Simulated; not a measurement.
## Predicting a coupling of Pd/1 ML Co on Pd(001), 2 substrate layers, relaxed from a short series in in-plane strain

How does one exchange coupling of Pd/1 ML Co on Pd(001), 2 substrate layers, relaxed follow strain? One row of the series is withheld as a test of the fit.

Method: LDA; plane-wave spin-polarised DFT, collinear, PAW, exchange couplings from one run's states; PAW set soft_1.

In doubt: warnings of the run leave room for a lower electronic state (in some of the runs), so energies may not be the lowest and differences between runs may mislead.

### 1. The structure

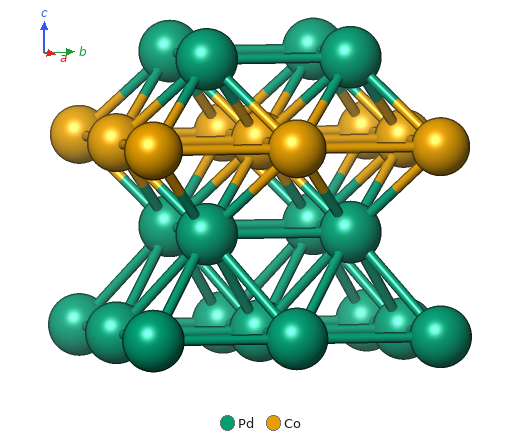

The cell as given, from the side, with the c axis up (palladium teal, cobalt orange). 2×2×1 cells are drawn. Some periodic images of atoms are drawn too.

The cell holds 4 atoms: 3 Pd and 1 Co. Its edges and angles: a = 2.753 Å, b = 2.753 Å, c = 19.473 Å, α = 90.0°, β = 90.0°, γ = 90.0°. Relaxed from a cell built as: pseudomorphic film on a typed substrate lattice, hard-sphere layer spacings, unrelaxed, 14 A of vacuum. Vacuum lies along c.

### 2. The reference run

Contents of input.yaml:

```yaml
crystal:
  lattice:
    - [2.752767, 0.0, 0.0]
    - [0.0, 2.752767, 0.0]
    - [0.0, 0.0, 19.472987]
  atoms:
    - { symbol: Pd, position: [0.0, 0.0, 0.36675118] }
    - { symbol: Pd, position: [0.5, 0.5, 0.46376227] }
    - { symbol: Co, position: [0.0, 0.0, 0.54824035], spin: 2.0 }
    - { symbol: Pd, position: [0.5, 0.5, 0.6306562] }
magnetization:
  spin_polarized: true
kpoints:
  mp_grid: { grid: [12, 12, 1] }
  band_path:
    path: [[0.0, 0.0, 0.0], [0.0, 0.5, 0.0], [0.5, 0.5, 0.0], [0.0, 0.0, 0.0]]
    npoints: 11
hamiltonian:
  xc: lda
  pseudopotentials: { kind: paw, paw: { folder: soft_1 }, xc_functional: pbe }
scf:
  occupations: { method: fermi_dirac, width: 0.1 }
  lower_state_search: "off"
output:
  write_bands: true
  eigenstates:
    nscf_kmesh: { grid: [22, 22, 1] }
    top_band: c54
    exchange_couplings: { magnetic: [{ species: Co }] }
checkpoint:
  read: ground.run
```

The run is started by

```bash
$ dft run input.yaml --threads 4 --pin off --max-ram 8192MiB --backend cpu --events-out ev --progress --plain --runs-dir out
```

Numbers of over 12 decimals in the logs are rounded to 6 here.

Log:

```text
Engine: dft, aarch64-unknown-linux-gnu
Pseudopotentials: kind: paw
Pseudopotential: Pd, paw, valence charge 18, recommended cutoff 420 eV (normal), soft_1/Pd.paw
Pseudopotential: Co, paw, valence charge 17, recommended cutoff 420 eV (normal), soft_1/Co.paw
Functional definition: SPW92
  exchange = slater_x
  correlation = pw_c
Crystal: 4 atoms, lattice volume = 147.561 Å³
[...]
k-point 0 ↑: bands = [... 32 lower, 2.7757, 2.7757, 2.9836, 3.2231, 3.5747, 3.5747, 3.6855, 5.0432, ... 4 higher]
  k-point 1 ↑: bands = [... 32 lower, 2.5848, 2.9767, 3.1086, 3.1572, 3.3394, 3.5517, 3.6727, 5.3897, ... 4 higher]
  k-point 2 ↑: bands = [... 32 lower, 2.3906, 2.7906, 2.9280, 3.0679, 3.4512, 3.6754, 3.7354, 6.1257, ... 4 higher]
  k-point 27 ↓: bands = [... 32 lower, 4.2113, 4.2874, 4.4854, 4.5042, 7.3879, 7.3879, 10.4605, 10.4605, ... 4 higher]
[key lines of the parts left out:]
SCF converged after 3 iterations
Magnetization: 2.7621 μB (36.8810 up, 34.1190 down)
Free energy (F): -25594.668715 eV
Fermi energy:    3.818927 eV
```

The job ended after 10 min (4 threads of Arm Neoverse N1, shared host; peak memory 2.4 GiB).

The state is ferromagnetic, the couplings are taken by the formula for constrained moments, and E = −Σ J_ij e_i·e_j over ordered pairs of unit vectors. The series follows the Co–Co pairs at 2.75 Å that are the strongest in this run. The other runs scale the plane of the sheet and the atoms with it by 1 + ε, without relaxing, and converge the same order anew.

### 3. The series

| strain ε (%) | J (meV) | mean-field temperature (K) | largest moment (μB) | cheapest rotation on the mesh | gap |
| --- | --- | --- | --- | --- | --- |
| -4 | 19.04 | 913 | 1.89 | not negative | none |
| -2 | ? | ? | ? | ? | ? |
| 0 | 17.48 | 863 | 2.00 | not negative | none |
| +2 | 16.67 | 826 | 2.05 | not negative | none |

The cheapest rotation is the lowest energy of a small turn of the moments; a negative one marks a state that is not the lowest by its couplings. Wanted: J at strain ε = -2 %.

### 4. The fit

J is a net of several terms, and no law is assured; as a first guess try a power of the distance, |J| ∝ d^(−n), a straight line of ln|J| against ln(1 + ε): ln|J| = a + b ln(1 + ε), with n = −b.

| x = ln(1 + ε) | y = ln\|J\| | x − x̄ | y − ȳ | fit |
| --- | --- | --- | --- | --- |
| -0.04082 | 2.947 | -0.0338 | 0.0728 | 2.947 |
| 0 | 2.861 | 0.00701 | -0.0127 | 2.858 |
| 0.01980 | 2.814 | 0.0268 | -0.0601 | 2.815 |

With x̄ = -0.007006 and ȳ = 2.874, least squares gives b = Σ(x − x̄)(y − ȳ)/Σ(x − x̄)² = -2.178 and a = ȳ − b x̄ = 2.858. At x = -0.02020 the line gives y = 2.902, so J = 18.2 meV.

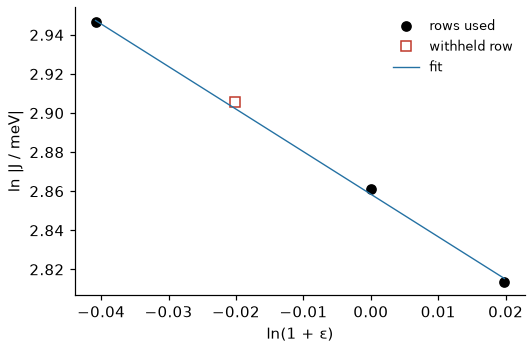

The straight-line fit, with the withheld run beside it.

### 5. What came out

```
J predicted by the fit                     : 18.2 meV
J of the withheld run                      : 18.3 meV
mean-field temperature of the withheld run : 892 K
largest moment of the withheld run         : 1.95 μB
its cheapest rotation and gap              : not negative, none
```

The fit predicts 18.2 meV, and the withheld run gave 18.3 meV: a miss of under 1 %. The line holds the rows used within 1 % of J. The mean exponent is n = 2.2; between neighbouring rows it runs from 2.1 to 2.4. In 4 of the 4 runs the program gave no Tyablikov temperature (low dimensional).

To bear in mind: Computed site moments are counted inside spheres whose size follows the cell. Atoms were strained with the cell and not relaxed. Temperatures are mean-field values for classical spins, which lie above the model's own transition. Against total energies, these couplings put the other orders at 144 meV («antiferro q=(0,1/2,0) +−», self-consistent 152) and 148 meV («antiferro q=(1/2,1/2,0) +−», self-consistent 159) a magnetic atom above «ferro +» (free energies at a smearing of 0.1 eV; pairs out to 8.3 Å, the last 1 Å of which moves the sums by up to 0.87 meV; q in fractions of the reciprocal vectors of the smallest cell). The self-consistent state leaves out spin–orbit coupling, though moments sit on 4d or 5d atoms. The program's own search for lower states was off in the run that this rests on.

[Logs and program files are shortened in this print: banners, set-up blocks, solver, clock and traceback lines can be left out without a mark of their own.]

[Logs are printed without paths, hosts, clocks, repeated set-up lines and the standing remarks that a program may print on its own settings, such as how far it seeks lower states.]

[Hosts, paths, dates, database ids (printed as entryN), source tags and the programs' standing remarks are cut or masked in the printed files.]

[Where a cell is said to come from a database of computed structures, the database is the Materials Project.]
